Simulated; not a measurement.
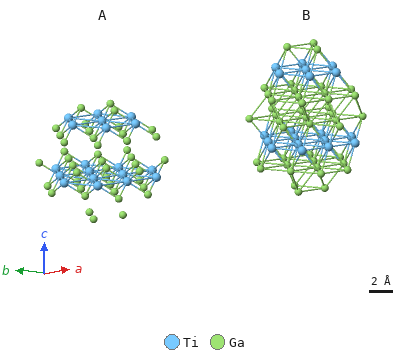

Two geometries of solid TiGa$_{2}$ (built on the cadmium chloride_166 type) (coarse preliminary run), drawn at one scale. One is the start of a relaxation, the other its converged end. Style: ball-and-stick. Shown: the atoms within 5.8 Å of the atom that moves most (axes of the conventional cell (3 times the calculation's cell)), from a free direction. Lengths and directions refer to the drawn axes.

Level of theory: DFT PBE, scalar-relativistic, plane waves, PAW. (plane-wave cutoff 420 eV; k-point mesh 6 × 6 × 6; occupations gaussian; smearing width 0.1 eV; no spin polarisation; cell and atoms relaxed; force threshold 0.04 eV/Å; at most 70 steps)

Question: Which one is relaxed?

Answer: Structure B is the relaxed one. Case: cadmium chloride type (R-3m, No. 166). Over 13 accepted moves (15 points after the start) the energy falls by 3.889 eV per cell of the calculation. The largest force component goes from 5.8 to 0.0053 eV/Å. The pressure goes from 41.28 to 0.12 GPa. The SCF was repeated twice at an unchanged geometry on a basis and grid sized afresh for the cell, which shifted the energy by 67.4 meV per cell of the calculation at most. The largest moves relative to the cell, 0.53 Å, are those of Ga atoms. Ti stays in place. The volume changes by +7.1 %, with a = b 3.301 → 2.980 Å (−9.7 %), c 14.954 → 19.659 Å (+31.5 %). Among the contacts that change: Ga–Ti 2.277 → 2.766 Å, Ga–Ga 3.137 → 2.809 Å, Ga–Ga 3.301 → 2.980 Å, Ti–Ti 3.301 → 2.980 Å. Among the angles between lasting bonds that change: Ti–Ga–Ti 92.9° → 65.2°. The space group stays R-3m (No. 166). The run took 47 s on 1 thread of Arm Neoverse V1 (shared host), peak memory 0.36 GiB.
